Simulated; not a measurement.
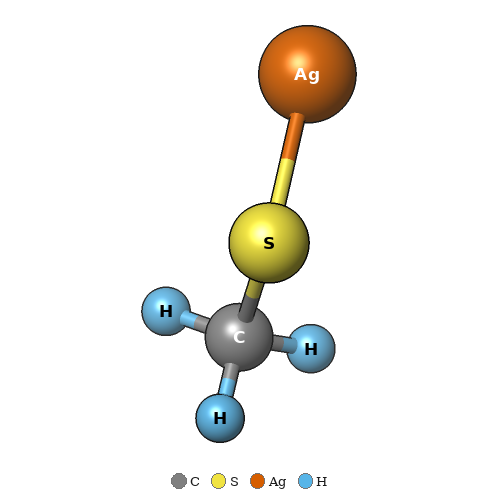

The picture comes from a calculation with the program.

Every bond is drawn as one stick, whatever its order.

The species is neutral and a spin singlet.

Question: Count the atoms of each element.

Answer: CH3AgS, 6 atoms: 1 carbon, 3 hydrogen, 1 silver and 1 sulfur.

Question: How many atoms are distinct by symmetry?

Answer: 5: 1 C, 1 S, 1 Ag, 1 H, 2 H.

Cost: the run behind this (6 atoms in its input) took 5.5 s (wall time) on 4 threads (processor not recorded). The program was a development build.
